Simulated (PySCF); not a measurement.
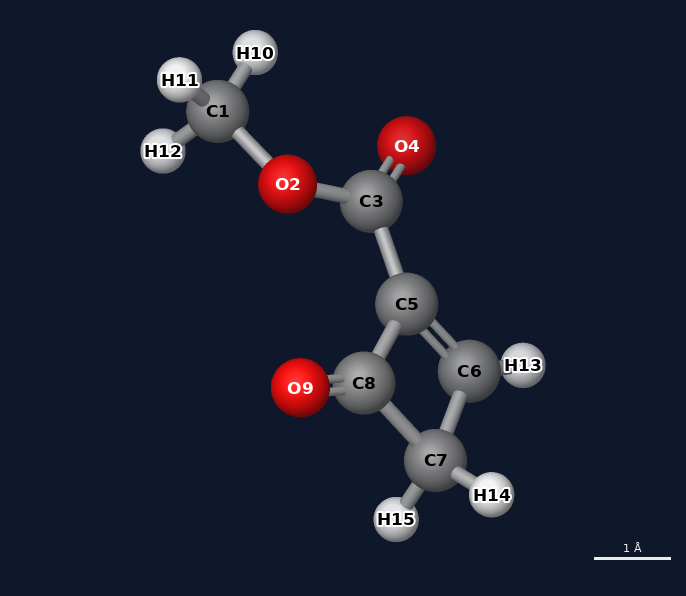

Atoms carry their numbers in the input. Geometry: an image of a reaction path computed with GFN2-xTB, not a minimum.

Give the bond lengths.

```json
{"bond": "C1–O2", "length (Å)": "1.415", "order": "single"}
{"bond": "C1–H10", "length (Å)": "1.090", "order": "single"}
{"bond": "C1–H11", "length (Å)": "1.087", "order": "single"}
{"bond": "C1–H12", "length (Å)": "1.093", "order": "single"}
{"bond": "O2–C3", "length (Å)": "1.337", "order": "single"}
{"bond": "C3–O4", "length (Å)": "1.204", "order": "double"}
{"bond": "C3–C5", "length (Å)": "1.473", "order": "single"}
{"bond": "C5–C6", "length (Å)": "1.349", "order": "double"}
{"bond": "C5–C8", "length (Å)": "1.490", "order": "single"}
{"bond": "C6–C7", "length (Å)": "1.508", "order": "single"}
{"bond": "C6–H13", "length (Å)": "1.074", "order": "single"}
{"bond": "C7–C8", "length (Å)": "1.546", "order": "single"}
{"bond": "C7–H14", "length (Å)": "1.088", "order": "single"}
{"bond": "C7–H15", "length (Å)": "1.090", "order": "single"}
{"bond": "C8–O9", "length (Å)": "1.190", "order": "double"}
```

Timing: the PBE0/pcSseg-1 NMR shielding run behind this (15 atoms in its input) took 21 s of wall time on one thread of Intel Xeon Platinum 8375C, with a peak memory of 0.79 GiB. The host was shared, so the time is rough.
